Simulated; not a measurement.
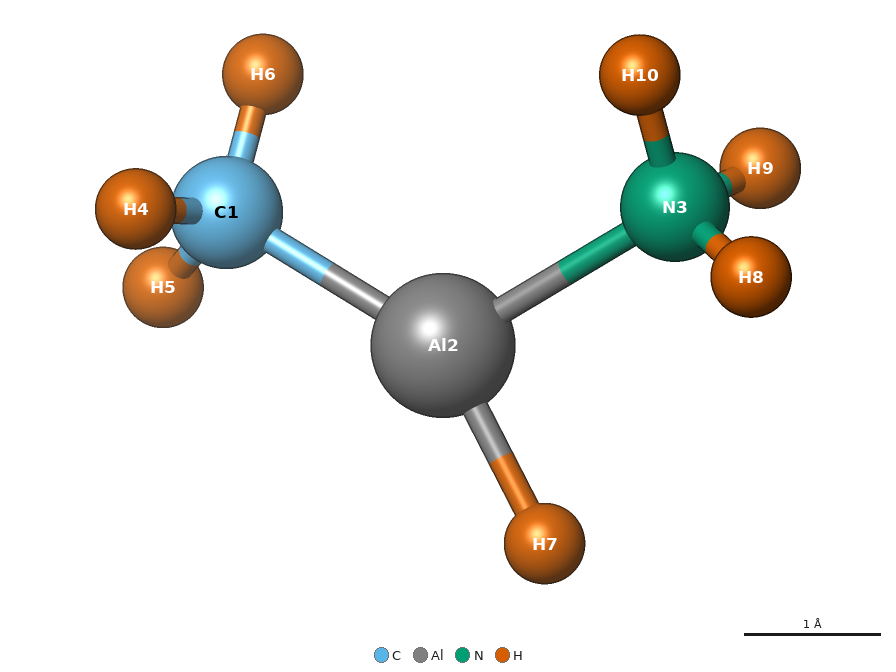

The picture comes from a calculation with the program.

Orthographic view with a scale bar. Charge +1, singlet. Geometry: atoms displaced at random (about 0.05 Å) from a stationary point of GFN2-xTB.

Reconstruct the coordinates (Å) as seen: x to the right, y up, z towards the viewer, origin at the mean of the atomic positions.

```xyz
10
CH7AlN
C   -1.72   0.20  -0.64
Al  -0.13  -0.78  -0.10
N    1.58   0.24   0.57
H   -2.39   0.23   0.20
H   -2.19  -0.35  -1.41
H   -1.45   1.22  -0.93
H    0.62  -2.24   0.09
H    2.14  -0.27   1.29
H    2.21   0.53  -0.12
H    1.32   1.21   1.06
```

Run time: the CCSD(T)/def2-TZVPP run behind this (10 atoms in its input) took 1.7 min (wall time) on 8 threads (processor not recorded). The program was a development build.
